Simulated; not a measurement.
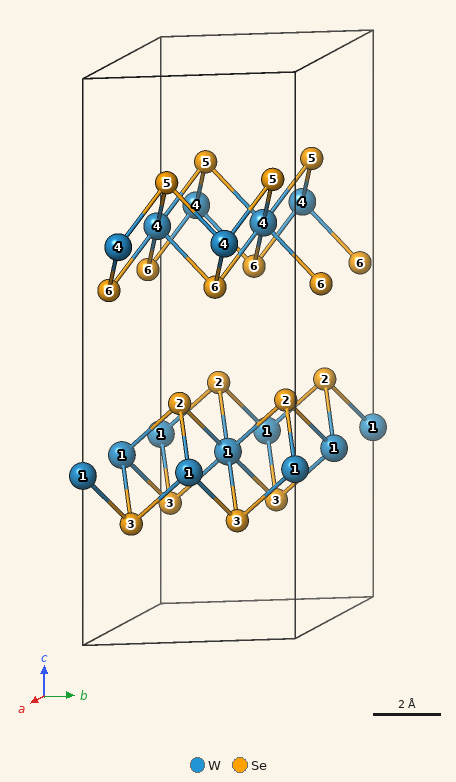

Figure 1. The structure as given in the input (ball-and-stick view of the 2 × 2 repeat of the cell, with the vacuum cut short, seen slightly off an axis; atoms are numbered from 1 in the order of the input). Near neighbours in the crystal (not all of them lie inside the picture): W has 6 Se at 2.56 Å; Se has 3 W at 2.56 Å.

## Run report: WSe₂, single-point calculation

The run: single-point calculation of WSe₂ (slab, 6 atoms in the cell). Method and program: DFT, PBE, dispersion d3bj, plane waves, PAW, no spin polarisation.

The run did not end well. Figures and captions count atoms from 1; the log counts them from 0 in places.

## What the program printed
```
Engine: dft, aarch64-unknown-linux-gnu
Pseudopotentials: kind: paw
Pseudopotential: W, paw, valence charge 14, recommended cutoff 420 eV (normal), W.paw
Pseudopotential: Se, paw, valence charge 16, recommended cutoff 420 eV (normal), Se.paw
Functional definition: PBE
  parameter kappa = 0.804
  parameter beta = 0.06672455060314922
  exchange = pbe_x(kappa = kappa, mu = beta*pi^2/3)
  correlation = pbe_c(beta = beta)
Crystal: 6 atoms, lattice volume = 222.862 Å³
Basis set: ecut = 420 eV, 4425 PW (Γ), exchange–correlation on 48×48×360 points (8 copies of the dense FFT grid, shifted against one another)
Bands: 56, of which v1, the nominal top of the filled ones, is band 46 counted from 1 (45 counted from 0)
Symmetry: 1 space group operations
k-points: 74 of 144 (time reversal used)
Non-local potential: W, projectors of the file, l = 0: 3, l = 1: 2, l = 2: 2, l = 3: 1
Non-local potential: Se, projectors of the file, l = 0: 2, l = 1: 2, l = 2: 3, l = 3: 1
PAW form: soft (Blöchl's): semilocal exchange-correlation on the pseudo side does not see the compensation charge
PAW one-centre angular grid: W, 590 points (default); XC on 64 Gauss nodes
PAW one-centre angular grid: Se, 590 points (default); XC on 64 Gauss nodes
Initial density: superposition of atomic densities (neutral atoms: chi_scale 0, normalization atom), corrected by the library's trained network
Initial wavefunctions: pseudopotential atomic-orbital guess
Functional: x = pbe(κ = 0.804, μ = 0.2195149727645171), c = pbe(β = 0.06672455060314922)
SCF iter   1: F=—  HF=-42650.078883 eV  |F-HF|=—  |Δ(HF+E_count)|=         —  Δρ=2.76e-3  dr2=7.56e-2  ethr=1.77e-3  p=-0.000 e·Å  D=-4.66e-6 V/Å  ΔV_dip=0.00 eV  dr2_dipole=7.80e-9  V_vac-E_F(+/−)=4.32/4.32 eV  ⟨swp⟩=6.8  Hψ=41323  notcnv=0
efield: sawtooth ramp at fractional position 0.8790 (placed from the atoms, in the widest stretch of the axis that holds none; the zero of the levels goes with the place), width 0.0400; the density the first Hamiltonian is built on has a dipole p = -0.000 e·Å; the dipole correction subtracts the counter field D = -4.66e-6 V/Å, which shifts the + side's vacuum level by +0.00 eV against the − side's; the planar-averaged density in the ramp window peaks in size at 4.4e-5 e/Å³
preconditioner: auto → LDOS  [metal: Δε(μ)=0.015 eV  Ē_g=8.721 eV  σ=0.100 eV  W_gap=0.08  n_scr=48 (ndim 8)  ℏωp=14.9 eV  f_vac=0.453  D(μ)=2.12/eV (n_scr^D=10)  β→1.0]
SCF iter   2: F=—  HF=-42650.080416 eV  |F-HF|=—  |Δ(HF+E_count)|=   1.53e-3  Δρ=1.70e-3  dr2=2.84e-2  ethr=8.22e-5  p=-0.000 e·Å  D=-3.12e-6 V/Å  ΔV_dip=0.00 eV  dr2_dipole=6.01e-10  V_vac-E_F(+/−)=4.39/4.39 eV  ⟨swp⟩=6.3  Hψ=25835  notcnv=0
SCF iter   3: F=—  HF=-42650.077452 eV  |F-HF|=—  |Δ(HF+E_count)|=   2.96e-3  Δρ=2.98e-4  dr2=4.14e-4  ethr=3.08e-5  p=0.000 e·Å  D=6.48e-6 V/Å  ΔV_dip=-0.00 eV  dr2_dipole=2.47e-8  V_vac-E_F(+/−)=4.35/4.35 eV  ⟨swp⟩=6.2  Hψ=23208  notcnv=0
Error: did not converge after 3 iterations: dr2 = 4.14e-4 (threshold 1.00e-7), under the density mixer `msr1`, which `scf.mixing.algorithm: auto` chose by the deck's other keys (type `scf.mixing.algorithm: msr1` to keep it); raise `scf.max_iter`, which need not help a stalled SCF, or adjust the mixing (`scf.mixing`) or, under a smearing, its width (`scf.occupations.width`, in either direction: another width is another result); this run sums exchange and correlation on more points than the dense box has (`basis.xc_grid`), where a deck that converges on the dense box may not converge: try another level (where the key is left out runs that use forces, runs that use the stress, dielectric runs by a finite field, finite-displacement phonons, runs of phonons.displacement_patterns under a GGA or a meta-GGA, phonons by method: dfpt, dielectric runs by the response, runs on support functions, runs on PAW files under a meta-GGA or a hybrid on one, runs at kind: all_electron or under a hybrid on a GGA, runs under a text's formulas of a gradient, and runs on PAW files that evaluate rPW86 or Becke's exchange or LYP's correlation can take a finer level, which can go by the root key accuracy; a number is taken as typed), or, where it is served, `1`, the dense box, on which forces and the stress change with where the atoms sit on the grid; a lower level also moves a field's Born charges, by the response (dielectric, § Limitations, in the input reference) or by a finite field; under a meta-GGA, try another mixer (`scf.mixing.algorithm: anderson` or `broyden`); mind that the stability of the state on which such a run converges can go unchecked at the default of `scf.lower_state_search`; see `basis.xc_grid`, Limitations — the other mixer that `auto` picks from is left to try (`scf.mixing.algorithm: broyden`); it can need more iterations, either can converge an SCF that the other leaves open, and the two can end on different states; the input reference at `scf.mixing.algorithm` says more, and from which start to try it
```

This output came from the following input.

## Input file
```yaml
crystal:
  lattice:
    - [3.2437935446, 0.0, 0.0]
    - [-1.6218967723, 2.8092076143, 0.0]
    - [0.0, 0.0, 24.4567237645]
  atoms:
    - { symbol: W, position: [0.0, 0.0, 0.2551110689] }
    - { symbol: Se, position: [0.3333333333, 0.6666666667, 0.3262236577] }
    - { symbol: Se, position: [0.6666666667, 0.3333333333, 0.1839984801] }
    - { symbol: W, position: [1.0, 1.3333333333, 0.5428994886] }
    - { symbol: Se, position: [0.6666666667, 0.6666666667, 0.6140120774] }
    - { symbol: Se, position: [0.3333333333, 1.0, 0.4717868997] }
basis:
  ecutwfc: 420
kpoints:
  mp_grid: { grid: [12, 12, 1] }
hamiltonian:
  xc: pbe
  dispersion: d3bj
scf:
  occupations: { method: gaussian, width: 0.1 }
  max_iter: 3
output:
  forces: true
  eigenvalues: true
efield:
  axis: 3
  dipole_correction: true
  ramp_width: 0.04
```

Launched with:
```bash
dft run input.yaml --threads 1 --pin off --max-ram 3072MiB --backend cpu --events-out ev --progress --plain --runs-dir out
```

## What the run reported

| quantity | value |
| --- | --- |
| outcome | not converged |
| hardware | 1 thread of Arm Neoverse N1, 98 GiB of memory available, shared host |
| wall time | 2.4 min |
| peak memory | 0.8 GiB |

## What went wrong

A setting was made wrong on purpose: too few SCF iterations. The cap is below what the field needs. The run did not converge: “did not converge after 3 iterations: dr2 = 4.14e-4 (threshold 1.00e-7), under the density mixer `msr1`, which `scf.mixing.algorithm: auto` chose by the deck's other keys (type `scf.mixing.algorithm: msr1` to keep it) …” Its last values are not results.
